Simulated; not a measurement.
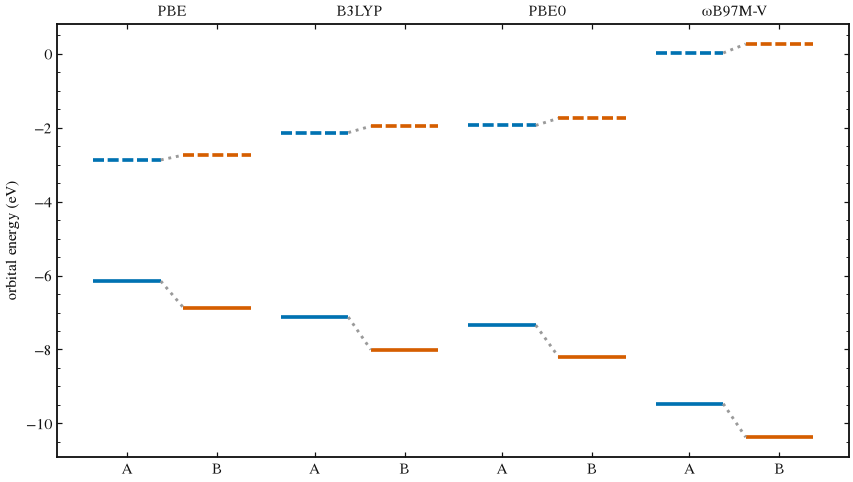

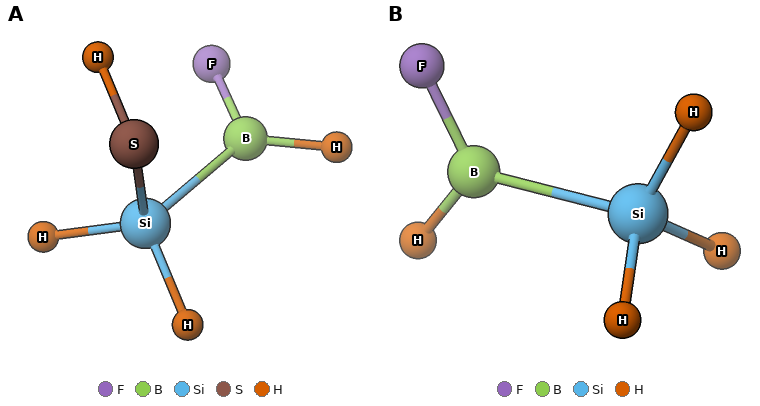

One change: A, BSiH₄SF (SMILES FB[SiH2]S), becomes B, BSiH₄F (SMILES FB[SiH3]). SH on Si is replaced by H. HOMO (solid) and LUMO (dashed) computed in def2-TZVPP at PBE0-D4/def2-TZVP geometries, both minima by their frequencies, gas phase. Empty levels above zero depend strongly on the basis.

**What does the change do to HOMO and LUMO?**

PBE: the HOMO falls by 0.71 eV, the LUMO rises by 0.13 eV, and the separation goes from 3.28 to 4.12 eV. B3LYP: the HOMO falls by 0.88 eV, the LUMO rises by 0.17 eV, and the separation goes from 4.99 to 6.04 eV. PBE0: the HOMO falls by 0.85 eV, the LUMO rises by 0.19 eV, and the separation goes from 5.40 to 6.44 eV. ωB97M-V: the HOMO falls by 0.90 eV, the LUMO rises by 0.24 eV, and the separation goes from 9.49 to 10.63 eV.

**Do the functionals agree on the effect?**

They agree on the direction for both levels; the HOMO shift lies between −0.90 and −0.71 eV and the LUMO shift between 0.13 and 0.24 eV, while the separations themselves differ by up to 6.5 eV between functionals.

Known limits of this run: one conformer of each flexible molecule.
